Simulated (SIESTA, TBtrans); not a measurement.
# Transport through 15 atomic layers of Ge(001) between NiSi2(001) leads (relaxed at zero bias, lead layers held), part 2 of 3

Which level of theory is enough for the transmission of 15 atomic layers of Ge(001) between NiSi2(001) leads (relaxed at zero bias, lead layers held)? The current runs along the third cell vector; the first and last atoms are layers of the leads.

SIESTA 5.4.2 and TBtrans 5.4.2; PBE, numerical atomic orbitals (DZP), PseudoDojo norm-conserving files converted to PSML; other levels are named step by step (the session's first sound run).

So far. Step 2 (Relaxing the channel): The path lists 10 of the run's 11 geometries; the energy of the last one is missing from the table. From the first geometry to the last the energy changes by -0.548 eV. Step 3 (One principal layer of the lead): SIESTA lists orbital radii in bohr. The longest on the lead's atoms, 6.84 bohr, is 3.62 Å, so two such orbitals overlap up to 7.24 Å; the nearest atoms of layers two apart are 12.39 Å apart.

## Step 4: The junction at zero bias, case PBE, DZP, periodic

This step: PBE, numerical atomic orbitals (DZP), PseudoDojo norm-conserving files converted to PSML; periodic run of the junction (SIESTA 5.4.2).

System of this step: 15 atomic layers of Ge(001) between NiSi2(001) leads as built, then relaxed. The cell holds 53 atoms: 12 Ni, 26 Si and 15 Ge. Cell: a = 3.847 Å, b = 3.847 Å, c = 56.728 Å, α = 90.0°, β = 90.0°, γ = 90.0°. Regions: left electrode layer, 12 atoms (4 Ni and 8 Si); scattering region, 29 atoms (4 Ni, 10 Si and 15 Ge); right electrode layer, 12 atoms (4 Ni and 8 Si). The structure's axis is c.

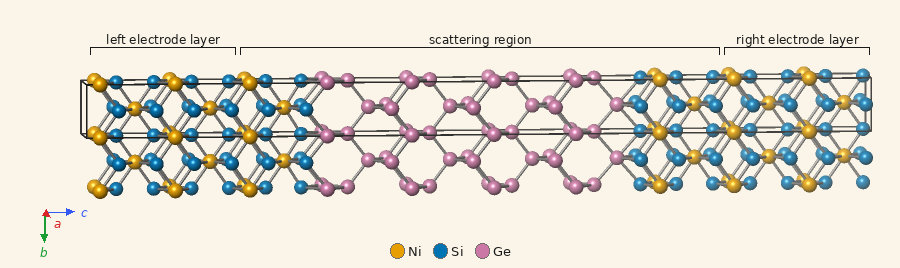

The cell of this step (nickel orange, silicon blue, germanium pink). 1×2×1 cells are drawn. Some periodic images of atoms are drawn too.

The junction runs as a periodic cell, and its Hamiltonian is saved for the transmission.

DEV.fdf

```
SystemLabel DEV
NumberOfAtoms 53
NumberOfSpecies 3
%block ChemicalSpeciesLabel
  1 28 Ni
  2 14 Si
  3 32 Ge
%endblock ChemicalSpeciesLabel
LatticeConstant 1.0 Ang
%block LatticeVectors
  3.846661 0.000000 0.000000
  0.000000 3.846661 0.000000
  0.000000 0.000000 56.728000
%endblock LatticeVectors
AtomicCoordinatesFormat Ang
%block AtomicCoordinatesAndAtomicSpecies
  0.000000 0.000000 0.680000 1
  1.923330 0.000000 2.040000 2
  0.000000 1.923330 2.040000 2
  1.923330 1.923330 3.400000 1
  1.923330 0.000000 4.760000 2
  0.000000 1.923330 4.760000 2
  0.000000 0.000000 6.120000 1
  1.923330 0.000000 7.480000 2
  0.000000 1.923330 7.480000 2
  1.923330 1.923330 8.840000 1
  1.923330 0.000000 10.200000 2
  0.000000 1.923330 10.200000 2
  -0.000000 -0.000000 11.523629 1
  1.923331 -0.000000 12.849845 2
  -0.000000 1.923331 12.851337 2
  1.923330 1.923330 14.188580 1
  1.923330 -0.000000 15.418354 2
  -0.000000 1.923330 15.578776 2
  -0.000000 -0.000000 17.113435 3
  1.923330 -0.000000 18.772977 3
  1.923330 1.923330 20.276914 3
  -0.000000 1.923330 21.770044 3
  -0.000000 -0.000000 23.237271 3
  1.923330 -0.000000 24.712595 3
  1.923330 1.923330 26.188139 3
  -0.000000 1.923330 27.682006 3
  -0.000000 -0.000000 29.176496 3
  1.923330 -0.000001 30.653396 3
  1.923330 1.923330 32.129228 3
  -0.000001 1.923327 33.597303 3
  0.000003 -0.000003 35.092019 3
  1.923333 -0.000001 36.595401 3
  1.923331 1.923330 38.255193 3
  1.923330 -0.000000 39.952240 2
  -0.000000 1.923330 39.789397 2
  -0.000000 0.000000 41.178598 1
  1.923330 -0.000000 42.529594 2
  0.000000 1.923330 42.527100 2
  1.923331 1.923330 43.859194 1
  1.923331 -0.000000 45.200696 2
  0.000000 1.923330 45.196765 2
  0.000000 0.000000 46.528000 1
  1.923330 0.000000 47.888000 2
  0.000000 1.923330 47.888000 2
  1.923330 1.923330 49.248000 1
  1.923330 0.000000 50.608000 2
  0.000000 1.923330 50.608000 2
  0.000000 0.000000 51.968000 1
  1.923330 0.000000 53.328000 2
  0.000000 1.923330 53.328000 2
  1.923330 1.923330 54.688000 1
  1.923330 0.000000 56.048000 2
  0.000000 1.923330 56.048000 2
%endblock AtomicCoordinatesAndAtomicSpecies
XC.Functional GGA
XC.Authors PBE
PAO.BasisSize DZP
PAO.EnergyShift 0.01 Ry
PAO.SplitNorm 0.15
Mesh.Cutoff 300 Ry
ElectronicTemperature 300 K
Spin non-polarized
MaxSCFIterations 200
SCF.MustConverge true
SCF.DM.Tolerance 0.0001
SCF.H.Tolerance 0.001 eV
SCF.Mixer.Method Pulay
SCF.Mixer.Weight 0.05
SCF.Mixer.History 10
WriteMullikenPop 1
%block kgrid.MonkhorstPack
  6 0 0 0.0
  0 6 0 0.0
  0 0 2 0.0
%endblock kgrid.MonkhorstPack
%block TS.Elecs
  Left
  Right
%endblock TS.Elecs
%block TS.Elec.Left
  HS ELEC.TSHS
  DM-init bulk
  chemical-potential Left
  semi-inf-direction -A3
  electrode-position 1
  bulk true
  Eta 0.0001 eV
  Out-of-core false
  tbt.Out-of-core false
%endblock TS.Elec.Left
%block TS.Elec.Right
  HS ELEC.TSHS
  DM-init bulk
  chemical-potential Right
  semi-inf-direction +A3
  electrode-position end -1
  bulk true
  Eta 0.0001 eV
  Out-of-core false
  tbt.Out-of-core false
%endblock TS.Elec.Right
%block TS.ChemPots
  Left
  Right
%endblock TS.ChemPots
%block TS.ChemPot.Left
  mu V/2
  contour.eq
    begin
      C-Left
      T-Left
    end
%endblock TS.ChemPot.Left
%block TS.Contour.C-Left
  part circle
  from -130.0 eV + V/2 to -10 kT + V/2
  points 40
  method g-legendre
%endblock TS.Contour.C-Left
%block TS.Contour.T-Left
  part tail
  from prev to inf
  points 10
  method g-fermi
%endblock TS.Contour.T-Left
%block TS.ChemPot.Right
  mu -V/2
  contour.eq
    begin
      C-Right
      T-Right
    end
%endblock TS.ChemPot.Right
%block TS.Contour.C-Right
  part circle
  from -130.0 eV - V/2 to -10 kT - V/2
  points 40
  method g-legendre
%endblock TS.Contour.C-Right
%block TS.Contour.T-Right
  part tail
  from prev to inf
  points 10
  method g-fermi
%endblock TS.Contour.T-Right
TS.Elecs.Neglect.Principal true
TS.Contours.Eq.Pole 2.5 eV
%block TS.Contours.nEq
  neq
%endblock TS.Contours.nEq
%block TS.Contour.nEq.neq
  part line
  from -|V|/2 - 5 kT to |V|/2 + 5 kT
  delta 0.02 eV
  method mid-rule
%endblock TS.Contour.nEq.neq
SaveElectrostaticPotential true
DM.UseSaveDM true
SolutionMethod diagon
TS.HS.Save true
```

Command:

```console
$ OMP_NUM_THREADS=1 mpirun -n 4 siesta DEV.fdf > periodic.scf0.out
```

The log of the run:

```text
[set-up: chosen lines alone; mixer, timer, moment and ruler lines and repeats of a warning are left out throughout]
                           *  WELCOME TO SIESTA  *
reinit: Reading from file DEV.fdf
reinit: System Label: DEV
Semicore shell(s) with  8 electrons included in the valence for Ni
Semicore shell(s) with 10 electrons included in the valence for Ge
# WARNING: This information might be incomplete!
siesta: System type = bulk
initatomlists: Number of atoms, orbitals, and projectors:     53   836   954
redata: Spin configuration                          = none
redata: Mesh Cutoff                                 =   300.0000 Ry
redata: Max. number of SCF Iter                     =      200
Total number of electrons:   530.000000
siesta: k-grid: Number of k-points = 46
Attempting to read DM from file... Failed...
InitMesh: MESH = 48 x 48 x 600 = 1382400
InitMesh: Mesh cutoff (required, used) =   300.000   309.179 Ry
[...]
iscf     Eharris(eV)        E_KS(eV)     FreeEng(eV)     dDmax    Ef(eV) dHmax(eV)
   scf:    1   -92313.544738   -93632.479592   -93632.505989  1.606937 -2.542282136.430071
   scf:    2    45702.100235   -49264.996694   -49265.032087  0.929336 -4.176114**********
   scf:    3   -90602.806260   -94014.387748   -94014.423194  1.161655 -3.105815110.792748
   scf:    4   -94173.746053   -94119.379883   -94119.408944  0.111701 -2.984381 56.515737
   scf:    5   -93993.320251   -94101.897472   -94101.928051  0.088293 -3.124611 84.316680
   scf:    6   -94166.450572   -94195.241290   -94195.283231  0.143960 -3.404821 29.207747
   scf:    7   -94158.227890   -94199.616857   -94199.647796  0.062865 -3.513378 33.019971
   scf:    8   -94206.929567   -94204.857222   -94204.892407  0.029966 -3.581604 23.581415
   scf:    9   -94210.947303   -94212.746954   -94212.786944  0.035586 -3.583977  9.205614
   scf:   10   -94212.164520   -94213.316537   -94213.356087  0.020703 -3.586262  5.774624
   scf:   11   -94212.453783   -94213.467150   -94213.507067  0.013342 -3.580548  6.649669
   scf:   12   -94206.073467   -94211.875749   -94211.913591  0.036931 -3.588909 14.933351
   scf:   13   -94213.313408   -94212.635340   -94212.673899  0.004128 -3.589340 12.154136
   scf:   14   -94214.215761   -94214.153272   -94214.192872  0.039357 -3.615269  4.150348
   scf:   15   -94214.413525   -94214.342290   -94214.381455  0.009323 -3.618780  0.916007
   scf:   16   -94214.374602   -94214.363624   -94214.402453  0.006973 -3.621793  0.438104
   scf:   17   -94214.378113   -94214.372902   -94214.411528  0.006962 -3.624459  0.257375
   scf:   18   -94214.375124   -94214.374574   -94214.413061  0.001693 -3.624724  0.145653
   scf:   19   -94214.375821   -94214.375356   -94214.413802  0.000912 -3.624704  0.059361
   scf:   20   -94214.376394   -94214.375971   -94214.414336  0.001447 -3.624297  0.036345
   scf:   21   -94214.376107   -94214.376058   -94214.414430  0.000483 -3.624021  0.029420
   scf:   22   -94214.376333   -94214.376216   -94214.414615  0.000586 -3.622811  0.029695
   scf:   23   -94214.376275   -94214.376251   -94214.414671  0.000373 -3.622070  0.020583
   scf:   24   -94214.376267   -94214.376260   -94214.414687  0.000161 -3.621758  0.018980
   scf:   25   -94214.376283   -94214.376274   -94214.414713  0.000198 -3.621287  0.014185
   scf:   26   -94214.376288   -94214.376282   -94214.414722  0.000193 -3.620908  0.006752
   scf:   27   -94214.376282   -94214.376283   -94214.414730  0.000155 -3.620639  0.004673
   scf:   28   -94214.376285   -94214.376284   -94214.414733  0.000050 -3.620578  0.005522
   scf:   29   -94214.376281   -94214.376283   -94214.414741  0.000264 -3.620083  0.004207
   scf:   30   -94214.376275   -94214.376279   -94214.414744  0.000145 -3.619952  0.002736
   scf:   31   -94214.376276   -94214.376278   -94214.414745  0.000064 -3.619841  0.001643
   scf:   32   -94214.376275   -94214.376277   -94214.414745  0.000043 -3.619781  0.002796
   scf:   33   -94214.376275   -94214.376276   -94214.414746  0.000032 -3.619693  0.001351
   scf:   34   -94214.376275   -94214.376276   -94214.414746  0.000042 -3.619660  0.001260
   scf:   35   -94214.376276   -94214.376276   -94214.414746  0.000012 -3.619629  0.000632
SCF Convergence by DM+H criterion
max |DM_out - DM_in|         :     0.0000121652
max |H_out - H_in|      (eV) :     0.0006321074
SCF cycle converged after 35 iterations
[...]
siesta: E_KS(eV) =           -94214.3763
[...]
Max    0.788650    constrained
[...]
siesta: Final energy (eV):
siesta:  Band Struct. =  -14281.306386
siesta:       Kinetic =   54353.433765
siesta:       Hartree =   36194.337737
siesta:         Edftu =       0.000000
siesta:       Eso     =       0.000000
siesta:    Ext. field =       0.000000
siesta:         Exch. =  -16067.277729
siesta:         Corr. =    -979.091628
siesta:     Bulk bias =       0.000000
siesta:   Exch.-corr. =  -17046.369357
siesta:  Ion-electron = -126622.545133
siesta:       Ion-ion =  -41093.233288
siesta:       Ekinion =       0.000000
siesta: D3 dispersion =       0.000000
siesta:         Total =  -94214.376276
siesta:         Fermi =      -3.619629
[...]
WARNING: BASIS_ENTHALPY and BASIS_HARRIS_ENTHALPY files are deprecated. They will be removed in future releases.
[...]
Job completed
Job completed
```

Wall time 25 min (4 MPI ranks of Arm Neoverse V1, shared host); peak memory 1.9 GiB.

This step gave:

- free energy: -94214.4147 eV
- Fermi energy: -3.620 eV
- orbitals: 836
- lead step: -0.02041 eV

This run is periodic; the leads' self-energies come in only at the next step. Counted from each run's Fermi level, the end layer's on-site energies lie 0.020 eV from those of the bulk electrode, a small step on average. The largest force on an atom between the electrode layers is 0.79 eV/Å.

## Step 5: T(E) at 0 V, case PBE, DZP, periodic

This step: PBE, numerical atomic orbitals (DZP), PseudoDojo norm-conserving files converted to PSML; Hamiltonian of the periodic cell between leads' self-energies (TBtrans 5.4.2).

T(E) comes from the Green function of the saved Hamiltonian with both leads attached, energy by energy.

TBT.fdf

```
TS.Voltage 0 eV
TBT.HS DEV.TSHS
%block TBT.k
  8 0 0 0.0
  0 8 0 0.0
  0 0 1 0.0
%endblock TBT.k
%block TBT.Contour.line
  from -1.02 eV to 1.02 eV
  delta 0.04 eV
  method mid-rule
%endblock TBT.Contour.line
TBT.T.Bulk true
TBT.DOS.Gf true
TBT.T.Eig 3
TBT.Elecs.Eta 0.0001 eV
%include DEV.fdf
```

Command:

```console
$ OMP_NUM_THREADS=1 mpirun -n 4 tbtrans TBT.fdf > periodic.tbt0.out
```

The log of the run:

```text
[set-up: chosen lines alone; mixer, timer, moment and ruler lines and repeats of a warning are left out throughout]
                           *  WELCOME TO TBtrans  *
reinit: Reading from file TBT.fdf
reinit: System Label: DEV
tbt: Number of transport k-points = 34
tbt: Electronic temperature (reference)             =  300.0000 K
tbt: No applied bias
tbt:           >> Electrodes <<
tbt: >> Left
tbt:   Chemical shift                               =    0.000000 eV
tbt:   Electronic temperature                       =  300.000000 K
tbt:   Electrode self-energy imaginary Eta          =  0.1000E-03 eV
tbt: >> Right
tbt:   Chemical shift                               =    0.000000 eV
tbt:   Electronic temperature                       =  300.000000 K
tbt:   Electrode self-energy imaginary Eta          =  0.1000E-03 eV
ts:              >> TBtrans contour <<
 Left principal cell is perfect!
 Right principal cell is perfect!
Region (29): [A]-device
  [ 13 -- 41 ]
  [ 1 -- 12 ]
  [ 13 -- 19 ]
  [ 42 -- 53 ]
  [ 34 -- 41 ]
Region (6): [TRI] device region
tbt: [memory] sum of electrode and sparse: 29.223 MB
tbt: Estimated file size of DEV.TBT.nc: 5.579 MB
[...]
Currents (ensure entire Fermi function window):
Left -> Right, V [V] / I [A]:  0.00000     V /  0.00000     A
Left -> Right, V [V] / P [W]:  0.00000     V /  0.00000     W
```

Run time: 3.6 min. Hardware: 4 MPI ranks; peak memory 0.32 GiB.

This step gave:

```
transmission at the Fermi level : 0.07135
open channels of the lead       : 0.8278
conductance                     : 0.07065 G₀
conductance per area            : 3.70e13 S/m²
thermopower                     : 39.20 μV/K
```

One spin. Table of transmission by energy, zero at the Fermi level:

| energy (eV) | transmission |
| --- | --- |
| -1.000 | 0.309 |
| -0.920 | 0.287 |
| -0.800 | 0.247 |
| -0.720 | 0.264 |
| -0.600 | 0.140 |
| -0.520 | 0.0958 |
| -0.440 | 0.128 |
| -0.400 | 0.0996 |
| -0.320 | 0.0969 |
| -0.200 | 0.139 |
| -0.120 | 0.108 |
| 0.000 | 0.0713 |
| 0.120 | 0.0297 |
| 0.200 | 0.0248 |
| 0.320 | 0.0383 |
| 0.400 | 0.0742 |
| 0.480 | 0.0330 |
| 0.600 | 0.0603 |
| 0.720 | 0.0766 |
| 0.800 | 0.0636 |
| 0.880 | 0.157 |
| 1.000 | 0.229 |

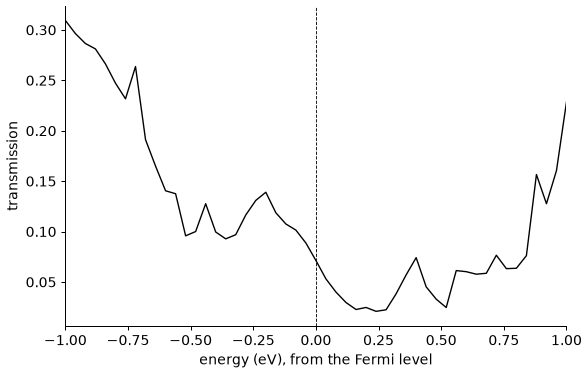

Transmission, plotted against energy.

At the mean Fermi level; k in fractions of b1, b2. Transmission by k:

| k1 | k2 | weight | t |
| --- | --- | --- | --- |
| -0.375 | 0 | 0.03125 | 1.65e-10 |
| -0.25 | 0 | 0.03125 | 0.02137 |
| -0.125 | 0 | 0.03125 | 0.6106 |
| 0 | 0 | 0.01562 | 1.671 |
| 0.5 | 0 | 0.01562 | 6.48e-10 |
| -0.375 | 0.125 | 0.03125 | 8.18e-12 |
| -0.25 | 0.125 | 0.03125 | 7.04e-8 |
| -0.125 | 0.125 | 0.03125 | 0.07577 |
| 0 | 0.125 | 0.03125 | 0.6086 |
| 0.125 | 0.125 | 0.03125 | 0.07577 |
| 0.25 | 0.125 | 0.03125 | 7.04e-8 |
| 0.375 | 0.125 | 0.03125 | 8.18e-12 |
| 0.5 | 0.125 | 0.03125 | 1.36e-12 |
| -0.375 | 0.25 | 0.03125 | 4.00e-5 |
| -0.25 | 0.25 | 0.03125 | 5.79e-4 |
| -0.125 | 0.25 | 0.03125 | 7.01e-8 |
| 0 | 0.25 | 0.03125 | 0.01982 |
| 0.125 | 0.25 | 0.03125 | 7.01e-8 |
| 0.25 | 0.25 | 0.03125 | 5.79e-4 |
| 0.375 | 0.25 | 0.03125 | 4.00e-5 |
| 0.5 | 0.25 | 0.03125 | 1.03e-10 |
| -0.375 | 0.375 | 0.03125 | 0.01701 |
| -0.25 | 0.375 | 0.03125 | 3.99e-5 |
| -0.125 | 0.375 | 0.03125 | 5.37e-12 |
| 0 | 0.375 | 0.03125 | 2.15e-10 |
| 0.125 | 0.375 | 0.03125 | 5.37e-12 |
| 0.25 | 0.375 | 0.03125 | 3.99e-5 |
| 0.375 | 0.375 | 0.03125 | 0.01701 |
| 0.5 | 0.375 | 0.03125 | 1.57e-4 |
| -0.375 | 0.5 | 0.03125 | 1.46e-4 |
| -0.25 | 0.5 | 0.03125 | 4.82e-11 |
| -0.125 | 0.5 | 0.03125 | 1.32e-12 |
| 0 | 0.5 | 0.01562 | 3.62e-10 |
| 0.5 | 0.5 | 0.01562 | 6.42e-4 |

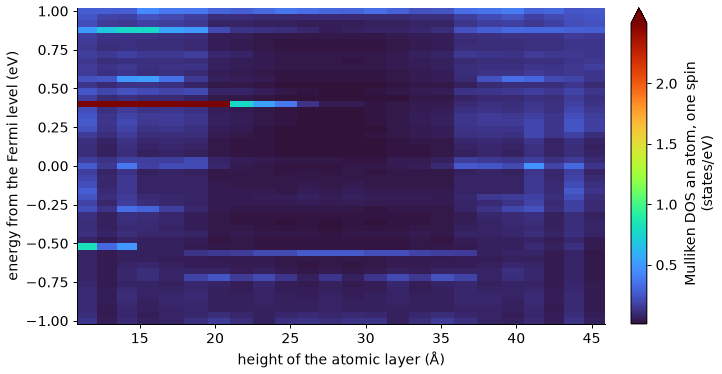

Mulliken DOS an atom, one spin over height of the atomic layer and energy from the Fermi level.

One spin. Open channels of the lead against energy, zero at the Fermi level:

| energy (eV) | open channels of the lead |
| --- | --- |
| -1.000 | 1.30 |
| -0.920 | 0.921 |
| -0.800 | 0.797 |
| -0.720 | 0.797 |
| -0.600 | 0.797 |
| -0.520 | 0.734 |
| -0.400 | 0.843 |
| -0.320 | 1.08 |
| -0.200 | 1.33 |
| -0.120 | 1.39 |
| 0.000 | 0.828 |
| 0.120 | 0.953 |
| 0.200 | 1.14 |
| 0.320 | 1.33 |
| 0.400 | 1.33 |
| 0.480 | 1.33 |
| 0.600 | 1.76 |
| 0.720 | 1.64 |
| 0.800 | 1.89 |
| 0.880 | 2.14 |
| 1.000 | 2.20 |

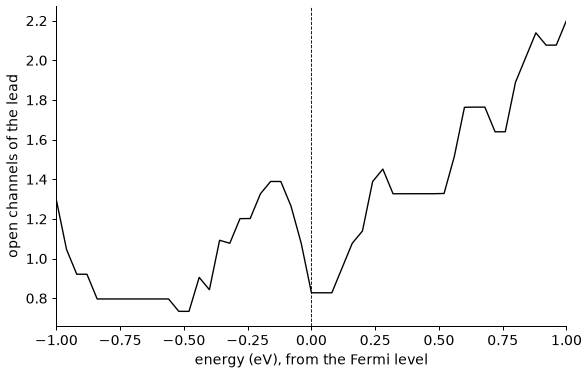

Open channels of the lead, plotted against energy.

Table of eigenchannel transmission by energy, zero at the Fermi level:

| energy (eV) | channel 1 | channel 2 | channel 3 |
| --- | --- | --- | --- |
| -1.000 | 0.203 | 0.0785 | 0.0282 |
| -0.800 | 0.163 | 0.0679 | 0.0161 |
| -0.600 | 0.107 | 0.0258 | 0.00773 |
| -0.400 | 0.0669 | 0.0293 | 0.00345 |
| -0.200 | 0.123 | 0.0136 | 0.00248 |
| 0.000 | 0.0561 | 0.0131 | 0.00214 |
| 0.200 | 0.0189 | 0.00420 | 0.00173 |
| 0.400 | 0.0701 | 0.00239 | 0.00166 |
| 0.600 | 0.0587 | 0.00119 | 4.0e-4 |
| 0.800 | 0.0625 | 9.5e-4 | 2.3e-4 |
| 1.000 | 0.213 | 0.0151 | 4.1e-4 |

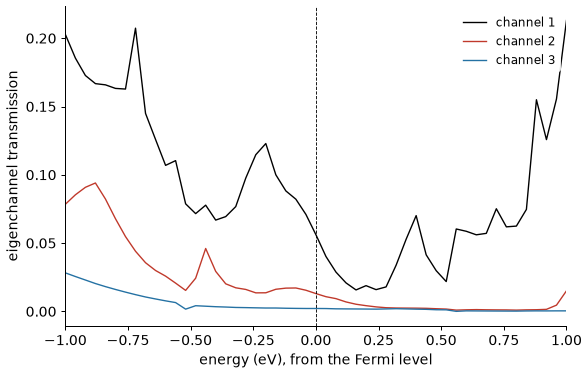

Eigenchannel transmission, plotted against energy.

The conductance is 0.0706 G0. The largest eigenchannels at the Fermi level pass 0.056, 0.013 and 0.0021 (means over the transverse mesh). The thermopower is positive, since T(E) falls through the Fermi level. By hand: With G0 = 2e²/h = 77.48 µS, G = 0.0706 × 77.48 µS = 5.47 µS, a resistance of 183 kΩ a cell. Mott's formula S = −(π²k²T/3e) d ln T/dE has the factor 7.33 µV/K × eV at 300 K; T(−0.05 eV) = 0.09188 and T(+0.05 eV) = 0.04983 give a slope of -6.12 per eV and S ≈ 44.8 µV/K, against 39.2 from the full integral. Per area that is a resistance of 0.0270 Ω µm², or 25.0 fΩ m² once the contact resistance of the lead's 0.9326 channels (thermal mean) is taken off.

## Step 6: Self-consistent junction, 0 V, case basis SZP

This step: PBE, numerical atomic orbitals (SZP), PseudoDojo norm-conserving files converted to PSML; periodic run of the junction (SIESTA 5.4.2).

Changed here: basis SZP. A smaller basis is cheaper as a rule and a larger one more complete; the conductance shows what that is worth. The electrode was run again at this level first.

Changes to DEV.fdf since step 4:

```diff
@@ -72,3 +72,3 @@
 XC.Authors PBE
-PAO.BasisSize DZP
+PAO.BasisSize SZP
 PAO.EnergyShift 0.01 Ry
@@ -103,3 +103,3 @@
   Eta 0.0001 eV
-  Out-of-core false
+  Out-of-core true
   tbt.Out-of-core false
@@ -114,3 +114,3 @@
   Eta 0.0001 eV
-  Out-of-core false
+  Out-of-core true
   tbt.Out-of-core false
```

Command:

```console
$ OMP_NUM_THREADS=1 mpirun -n 4 siesta DEV.fdf > szp.scf0.out
```

The log of the run:

```text
[...]
initatomlists: Number of atoms, orbitals, and projectors:     53   600   954
siesta: k-grid: Number of k-points = 46
Attempting to read DM from file... Failed...
InitMesh: MESH = 48 x 48 x 600 = 1382400
[...]
iscf     Eharris(eV)        E_KS(eV)     FreeEng(eV)     dDmax    Ef(eV) dHmax(eV)
[...]
scf:   33   -94200.895530   -94200.895530   -94200.942269  0.000027 -3.598679  0.001997
   scf:   34   -94200.895530   -94200.895530   -94200.942269  0.000020 -3.598629  0.002005
   scf:   35   -94200.895530   -94200.895530   -94200.942270  0.000032 -3.598521  0.001297
   scf:   36   -94200.895528   -94200.895529   -94200.942270  0.000028 -3.598498  0.000795
[...]
SCF Convergence by DM+H criterion
max |DM_out - DM_in|         :     0.0000277924
max |H_out - H_in|      (eV) :     0.0007949478
SCF cycle converged after 36 iterations
siesta:         Total =  -94200.895529
siesta:         Fermi =      -3.598498
Job completed
```

Wall time 13 min (4 MPI ranks); peak memory 1.7 GiB.

Numbers from this step:

- free energy: -94200.9423 eV
- Fermi energy: -3.598 eV
- orbitals: 600
- lead step: -0.01396 eV

Counted from each run's Fermi level, the end layer's on-site energies lie 0.014 eV from those of the bulk electrode, a small step on average. The largest force on an atom between the electrode layers is 1.4 eV/Å.

(Part 2 of 3 ends here.)

[Logs are printed without paths, hosts, clocks, repeated set-up lines and the standing remarks that a program may print on its own settings, such as how far it seeks lower states.]

[Hosts, paths, dates, database ids (printed as entryN), source tags and the programs' standing remarks are cut or masked in the printed files.]

[The hand estimate by Mott's formula is printed only where it lies within 25 % of the full integral.]
